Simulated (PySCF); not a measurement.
# Run report: ZrF$_{2}$, frequency calculation

- system: ZrF$_{2}$
- method: RKS-based PBE0, Zr def2-TZVP with ECP28, F def2-TZVP; non-relativistic Hamiltonian with a scalar-relativistic core potential; density fitting (PySCF 2.14.0)

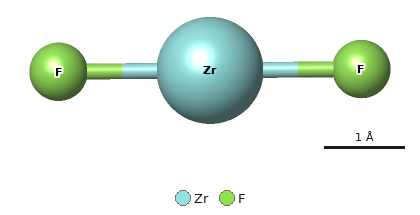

Figure 1. The structure (ball-and-stick view, seen at a tilt). Sticks mark near contacts.

**Input file**
```python
from pyscf import gto, scf, dft
mol = gto.M(atom='''
Zr    -0.000000    -0.000000     0.000000
F     -0.000000     0.000000     1.910146
F      0.000000     0.000000    -1.910146''',
    basis={'Zr': 'def2-TZVP', 'F': 'def2-TZVP'},
    ecp={'Zr': 'def2-TZVP'},
    charge=0, spin=0)
mf = dft.RKS(mol, xc='PBE0')
mf.grids.atom_grid = (75, 302)
aux = {'Zr': 'def2-universal-JKFIT', 'F': 'def2-universal-JKFIT'}
mf = mf.density_fit(auxbasis=aux)
mf.conv_tol = 1e-09
mf.diis_space = 10
mf.max_cycle = 60
mf.verbose = 4
mf.kernel()
```

The script is an equivalent of the set-up of the self-consistent field. The run itself was carried out by a driver, which started from the orbitals of the step before it where there was one and computed the further properties.

Run on 2 threads of Arm Neoverse V1, 24 GiB of memory available, shared host.

Command:
```bash
OMP_NUM_THREADS=2 python axn.py task.json out
```

**Output**
```
init E= -246.677034984137
  HOMO = -0.212323477063059  LUMO = -0.145273156196013  gap/eV = 1.82453
cycle= 1 E= -246.677034984128  delta_E= 8.47e-12  |g|= 8.34e-06  |ddm|= 9.82e-06
  HOMO = -0.212324358277979  LUMO = -0.145274678210604  gap/eV = 1.82451
Extra cycle  E= -246.677034984096  delta_E= 3.21e-11  |g|= 1.64e-05  |ddm|= 1.49e-05
converged SCF energy = -246.677034984096
```

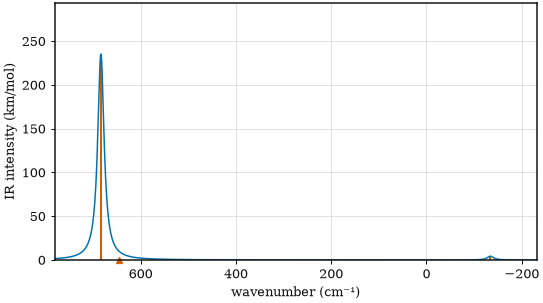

Figure 2. Harmonic infrared spectrum, unscaled: sticks (degenerate modes added up, dark ones marked on the axis) with a Lorentzian envelope of 16 cm⁻¹ full width, scaled to the tallest stick; imaginary modes are drawn at negative wavenumbers. 4 modes from 134i to 683 cm⁻¹, 2 imaginary beyond 8i (134i, 134i cm⁻¹): not a minimum. The strongest line is at 683 cm⁻¹ (235 km/mol). All modes, in cm⁻¹ (km/mol): 134i (2.1), 134i (2.1), 645 (0.0), 683 (235).

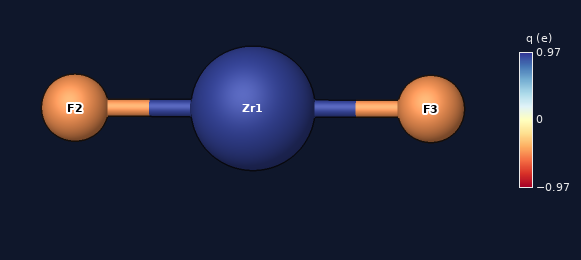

Figure 3. Mulliken charges, as the colour of each atom (ball-and-stick view, seen on its broad side; atoms are numbered from 1 in the order of the input). By element: Zr +0.92 and F −0.46 e.

**Summary**

- outcome: converged
- total energy: −246.677035 hartree
- HOMO: −5.78 eV
- LUMO: −3.95 eV
- zero-point energy: 0.003026 hartree
- dipole moment: 0.00 D
- wavenumbers, lowest and highest: 134i and 683 cm⁻¹
- wall time: 16 s (CPU time 29 s)
- peak memory: 0.95 GiB
